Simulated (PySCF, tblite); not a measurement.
# C₃H₁₁GeNO: a rotation path, then NMR shifts on frames, part 2 of 2

tblite 0.8.0 and PySCF 2.14.0. Atoms count from 0. The steps go on from the part before.

**5. NMR shieldings: image 3, PBE0/pcSseg-1**

What the job is given:

```
{"job": {"kind": "nmr", "xc": "PBE0", "basis": "pcSseg-1", "pop": false}, "charge": 0, "multiplicity": 1}
C     -1.522200    -1.347200     0.058700
C     -0.956000     0.066200     0.151400
C     -1.687100     1.020600    -0.787700
O      0.413400     0.034600    -0.208300
Ge     1.789300     0.346300     0.817500
N      3.109300    -0.313100    -0.213300
H     -2.570800    -1.355300     0.343300
H     -1.422300    -1.714200    -0.959700
H     -0.965800    -2.008200     0.719600
H     -1.072700     0.427700     1.183500
H     -2.745800     1.051200    -0.544100
H     -1.564600     0.687300    -1.815000
H     -1.270900     2.021300    -0.696400
H      1.859700     1.829100     1.152900
H      1.695600    -0.442000     2.101800
H      4.036900     0.072500    -0.121400
H      2.867100    -0.364600    -1.192700
```

With the program's defaults for keys left out, this is: GIAO PBE0/pcSseg-1 NMR shielding, non-relativistic, gas phase.

What it wrote:

```text
coarse grid: 60448 points
cycle   1  E = -2326.9641161946  dE = -1.365e-01  |g| = 1.180e+00  |ddm| = 3.583e+00
cycle   2  E = -2326.6962507218  dE =  2.679e-01  |g| = 1.649e+00  |ddm| = 1.879e+00
cycle   3  E = -2327.1234804421  dE = -4.272e-01  |g| = 2.722e-01  |ddm| = 1.431e+00
cycle   4  E = -2327.1359053946  dE = -1.242e-02  |g| = 7.797e-02  |ddm| = 2.242e-01
cycle   5  E = -2327.1367577561  dE = -8.524e-04  |g| = 1.995e-02  |ddm| = 6.407e-02
cycle   6  E = -2327.1368378638  dE = -8.011e-05  |g| = 5.508e-03  |ddm| = 1.763e-02
cycle   7  E = -2327.1368434678  dE = -5.604e-06  |g| = 8.864e-04  |ddm| = 4.384e-03
final grid: 127960 points
cycle   8  E = -2327.1368329134  dE = -4.632e-08  |g| = 9.265e-04  |ddm| = 2.299e-03
cycle   9  E = -2327.1368328344  dE =  7.901e-08  |g| = 1.162e-03  |ddm| = 1.703e-03
cycle  10  E = -2327.1368330869  dE = -2.526e-07  |g| = 1.188e-04  |ddm| = 8.903e-04
cycle  11  E = -2327.1368330898  dE = -2.859e-09  |g| = 3.676e-05  |ddm| = 1.166e-04
cycle  12  E = -2327.1368330900  dE = -1.919e-10  |g| = 3.943e-06  |ddm| = 2.549e-05
converged SCF energy = -2327.1368330900

GIAO shielding tensors (ppm)
atom      isotropic    diamagn.    paramagn.     s11        s22        s33       span
  0 C      159.308     248.212     -88.904    140.375    151.712    185.838     45.463
  1 C      116.005     240.789    -124.785     85.241    105.276    157.496     72.255
  2 C      159.224     247.860     -88.635    140.818    150.827    186.028     45.209
  3 O      290.351     407.020    -116.669    253.005    273.264    344.784     91.779
  4 Ge    1329.643    2757.083   -1427.439   1267.180   1298.656   1423.094    155.914
  5 N      268.307     318.708     -50.401    209.495    269.822    325.604    116.109
  6 H       30.786      29.934       0.852     26.539     28.236     37.582     11.043
  7 H       30.471      30.901      -0.430     27.960     28.611     34.843      6.884
  8 H       30.178      30.968      -0.791     25.820     29.159     35.554      9.734
  9 H       27.784      32.228      -4.445     23.816     27.731     31.805      7.989
 10 H       30.770      29.735       1.036     26.507     28.335     37.469     10.962
 11 H       30.470      30.753      -0.282     27.841     28.697     34.873      7.032
 12 H       30.210      30.682      -0.472     26.001     28.766     35.865      9.865
 13 H       26.020      29.630      -3.610     19.436     21.035     37.588     18.152
 14 H       26.427      29.589      -3.162     20.086     21.310     37.884     17.798
 15 H       32.189      29.002       3.188     23.576     26.787     46.204     22.628
 16 H       31.794      33.331      -1.537     22.673     29.552     43.157     20.485
```

It took 74 s on 1 thread, shared host.

Key values: δ C1 70.9, C2 27.7, C0 27.6, O3 45.7, H13 5.70, H14 5.29 ppm.

**6. Nuclear shieldings: image 5, PBE0/pcSseg-1**

What the job is given:

```
{"job": {"kind": "nmr", "xc": "PBE0", "basis": "pcSseg-1", "pop": false}, "charge": 0, "multiplicity": 1}
C     -1.450900    -1.241800     0.226300
C     -0.966700     0.201000     0.125300
C     -1.736800     0.967600    -0.945800
O      0.404300     0.229800    -0.224600
Ge     1.777000     0.142400     0.850800
N      3.084600    -0.225400    -0.330300
H     -2.499800    -1.272500     0.508200
H     -1.320200    -1.737300    -0.732500
H     -0.864100    -1.774200     0.972800
H     -1.119500     0.697400     1.095000
H     -2.798800     0.970700    -0.714900
H     -1.581200     0.498000    -1.913700
H     -1.380300     1.993300    -0.997600
H      1.889500     1.448900     1.622300
H      1.659700    -0.996500     1.834600
H      4.028100     0.054800    -0.109500
H      2.868200     0.055700    -1.276300
```

Method: GIAO PBE0/pcSseg-1 NMR shielding, non-relativistic, gas phase.

What it wrote:

```text
coarse grid: 60448 points
cycle   1  E = -2326.9645325176  dE = -1.354e-01  |g| = 1.179e+00  |ddm| = 3.582e+00
cycle   2  E = -2326.6959458458  dE =  2.686e-01  |g| = 1.649e+00  |ddm| = 1.891e+00
cycle   3  E = -2327.1234690767  dE = -4.275e-01  |g| = 2.730e-01  |ddm| = 1.445e+00
cycle   4  E = -2327.1359873775  dE = -1.252e-02  |g| = 7.818e-02  |ddm| = 2.276e-01
cycle   5  E = -2327.1368447412  dE = -8.574e-04  |g| = 2.001e-02  |ddm| = 6.493e-02
cycle   6  E = -2327.1369253594  dE = -8.062e-05  |g| = 5.540e-03  |ddm| = 1.764e-02
cycle   7  E = -2327.1369310313  dE = -5.672e-06  |g| = 8.750e-04  |ddm| = 4.386e-03
final grid: 127960 points
cycle   8  E = -2327.1370088125  dE = -6.360e-08  |g| = 9.069e-04  |ddm| = 2.310e-03
cycle   9  E = -2327.1370087440  dE =  6.854e-08  |g| = 1.124e-03  |ddm| = 1.681e-03
cycle  10  E = -2327.1370089812  dE = -2.372e-07  |g| = 1.066e-04  |ddm| = 8.633e-04
cycle  11  E = -2327.1370089835  dE = -2.326e-09  |g| = 3.576e-05  |ddm| = 1.083e-04
cycle  12  E = -2327.1370089837  dE = -1.719e-10  |g| = 3.629e-06  |ddm| = 2.494e-05
converged SCF energy = -2327.1370089837

GIAO shielding tensors (ppm)
atom      isotropic    diamagn.    paramagn.     s11        s22        s33       span
  0 C      160.455     249.301     -88.846    142.334    153.561    185.470     43.136
  1 C      116.120     240.886    -124.767     85.795    105.125    157.440     71.645
  2 C      158.708     247.593     -88.885    140.167    149.633    186.324     46.158
  3 O      284.564     406.853    -122.289    249.961    270.979    332.751     82.789
  4 Ge    1334.680    2757.041   -1422.360   1282.463   1296.828   1424.750    142.288
  5 N      268.547     318.378     -49.831    210.164    269.561    325.915    115.751
  6 H       30.776      30.203       0.573     26.537     28.224     37.567     11.031
  7 H       30.533      31.248      -0.715     28.166     28.509     34.925      6.760
  8 H       30.094      31.477      -1.383     25.260     29.874     35.146      9.886
  9 H       27.711      32.038      -4.327     23.907     27.347     31.880      7.973
 10 H       30.781      29.525       1.256     26.527     28.405     37.412     10.884
 11 H       30.472      30.659      -0.187     27.794     28.792     34.831      7.037
 12 H       30.181      30.308      -0.127     26.089     28.349     36.106     10.017
 13 H       26.078      29.562      -3.484     19.609     20.843     37.783     18.174
 14 H       26.344      29.648      -3.304     19.777     21.658     37.599     17.823
 15 H       32.207      28.869       3.338     23.542     26.838     46.241     22.699
 16 H       31.794      33.106      -1.312     22.710     29.465     43.207     20.497
```

It took 73 s on 1 thread, shared host.

Key values: δ C1 70.8, C2 28.2, C0 26.5, O3 51.5, H13 5.64, H14 5.37 ppm.

**7. Nuclear shieldings: image 8, PBE0/pcSseg-1**

What the job is given:

```
{"job": {"kind": "nmr", "xc": "PBE0", "basis": "pcSseg-1", "pop": false}, "charge": 0, "multiplicity": 1}
C     -1.470900    -0.997000     0.585400
C     -0.970400     0.354900     0.090700
C     -1.721200     0.785700    -1.166900
O      0.403900     0.330300    -0.231300
Ge     1.759200    -0.262700     0.689400
N      3.095900     0.184000    -0.428700
H     -2.541200    -0.956800     0.770900
H     -1.262500    -1.759100    -0.162300
H     -0.959600    -1.265500     1.509500
H     -1.137000     1.103300     0.880700
H     -2.781800     0.893100    -0.954900
H     -1.583600     0.040900    -1.946600
H     -1.330000     1.734300    -1.524600
H      1.762300     0.377800     2.073400
H      1.745600    -1.763200     0.830800
H      4.039900     0.177200    -0.073400
H      2.944400     1.034900    -0.951800
```

Level: GIAO PBE0/pcSseg-1 NMR shielding, non-relativistic, gas phase.

What it wrote:

```text
coarse grid: 60448 points
cycle   1  E = -2326.9638622123  dE = -1.248e-01  |g| = 1.179e+00  |ddm| = 3.585e+00
cycle   2  E = -2326.6918352579  dE =  2.720e-01  |g| = 1.653e+00  |ddm| = 1.912e+00
cycle   3  E = -2327.1225193175  dE = -4.307e-01  |g| = 2.750e-01  |ddm| = 1.470e+00
cycle   4  E = -2327.1352805760  dE = -1.276e-02  |g| = 7.785e-02  |ddm| = 2.322e-01
cycle   5  E = -2327.1361261592  dE = -8.456e-04  |g| = 1.991e-02  |ddm| = 6.539e-02
cycle   6  E = -2327.1362061192  dE = -7.996e-05  |g| = 5.604e-03  |ddm| = 1.769e-02
cycle   7  E = -2327.1362119477  dE = -5.829e-06  |g| = 8.486e-04  |ddm| = 4.361e-03
final grid: 127960 points
cycle   8  E = -2327.1361707039  dE = -5.141e-08  |g| = 8.858e-04  |ddm| = 2.100e-03
cycle   9  E = -2327.1361706315  dE =  7.246e-08  |g| = 1.119e-03  |ddm| = 1.669e-03
cycle  10  E = -2327.1361708646  dE = -2.331e-07  |g| = 1.015e-04  |ddm| = 8.559e-04
cycle  11  E = -2327.1361708666  dE = -2.064e-09  |g| = 3.576e-05  |ddm| = 1.001e-04
cycle  12  E = -2327.1361708668  dE = -1.942e-10  |g| = 3.586e-06  |ddm| = 2.530e-05
converged SCF energy = -2327.1361708668

GIAO shielding tensors (ppm)
atom      isotropic    diamagn.    paramagn.     s11        s22        s33       span
  0 C      158.440     251.319     -92.879    143.580    148.134    183.607     40.027
  1 C      115.395     240.251    -124.856     87.020    101.357    157.809     70.789
  2 C      158.248     248.039     -89.791    138.841    149.592    186.310     47.470
  3 O      278.243     406.729    -128.486    233.965    265.652    335.111    101.147
  4 Ge    1338.790    2757.190   -1418.400   1293.448   1306.146   1416.775    123.326
  5 N      266.627     317.663     -51.036    211.294    267.489    321.098    109.804
  6 H       30.584      30.305       0.279     26.242     28.376     37.135     10.892
  7 H       30.465      31.814      -1.350     28.048     28.797     34.550      6.502
  8 H       30.367      31.912      -1.545     25.807     30.030     35.263      9.456
  9 H       27.429      31.463      -4.034     23.918     26.519     31.850      7.932
 10 H       30.806      29.564       1.243     26.621     28.387     37.411     10.791
 11 H       30.460      30.729      -0.268     27.765     28.943     34.673      6.908
 12 H       30.125      30.328      -0.204     26.067     28.281     36.025      9.958
 13 H       25.952      29.649      -3.697     19.311     21.199     37.346     18.035
 14 H       26.354      29.790      -3.436     19.550     21.929     37.583     18.033
 15 H       32.234      28.788       3.445     23.591     26.923     46.187     22.597
 16 H       31.750      32.505      -0.755     22.822     29.207     43.220     20.398
```

It took 70 s on 1 thread, shared host.

This run: δ C1 71.5, C2 28.7, C0 28.5, O3 57.8, H13 5.76, H14 5.36 ppm.

**8. Run by run: NMR shifts**

Shifts (ppm) of some atoms, chosen among heavy atoms and hydrogens apart, with basis size and wall time:

| frame | C0 | C2 | H9 | H8 | O3 | Ge4 | N5 | functions | time |
| --- | --- | --- | --- | --- | --- | --- | --- | --- | --- |
| image 0 | 28.5 | 27.1 | 4.07 | 1.59 | 56.0 | 0 | -0.7 | 181 | 1.8 min |
| image 1 | 28.4 | 27.2 | 4.00 | 1.56 | 51.9 | 2 | -0.6 | 181 | 77 s |
| image 3 | 27.6 | 27.7 | 3.93 | 1.54 | 45.7 | 1 | -0.6 | 181 | 74 s |
| image 5 | 26.5 | 28.2 | 4.01 | 1.62 | 51.5 | -4 | -0.8 | 181 | 73 s |
| image 8 | 28.5 | 28.7 | 4.29 | 1.35 | 57.8 | -8 | 1.1 | 181 | 70 s |

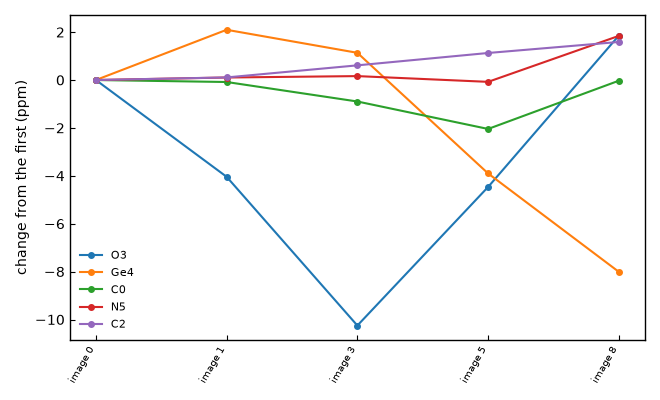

How five of the tabulated atoms move from run to run.

**9. What came out**

What follows sums up all 2 parts.

| quantity | value |
| --- | --- |
| barrier | 0.013 eV (0.3 kcal/mol) at image 3 |
| end to end (GFN2-xTB) | -0.012 eV |
| ¹³C shifts against TMS (PBE0/pcSseg-1, image 0) | 71.6, 28.5, 27.1 ppm |
| ¹H shifts against TMS (PBE0/pcSseg-1, image 0) | 5.82, 5.25, 4.07, 1.59, 1.50, 1.25, 1.15, 0.99, 0.93, -0.09, -0.49 ppm |
| ¹⁷O shifts against H2O (PBE0/pcSseg-1, image 0) | 56.0 ppm |
| ⁷³Ge shifts against GeMe4 (PBE0/pcSseg-1, image 0) | 0 ppm |
| ¹⁵N shifts against NH3 (PBE0/pcSseg-1, image 0) | -0.7 ppm |
| surface potential, least and greatest | -1.49 V and 1.48 V |
| range of the shift of O3 | 45.7 to 57.8 ppm |

In words: Along the band the dihedral turns by 106°, and the top (dihedral 125°) lies 0.3 kcal/mol above the start (GFN2-xTB, rough), so at room temperature this motion is fast. Ends this close can change order at a higher level. The top was not checked by a frequency run. Shifts at one fixed geometry are not the observed spectrum, which averages over the motion. In the first frame run (image 0): The largest span, 153 ppm, is at Ge4, where the paramagnetic term is -1426 ppm. In ppm, O3 moves most: its shift spreads over 12.1 ppm, from 45.7 (image 3) to 57.8 (image 8). Spin-orbit coupling is left out, which matters for shieldings and couplings at and beside the heavy atoms.
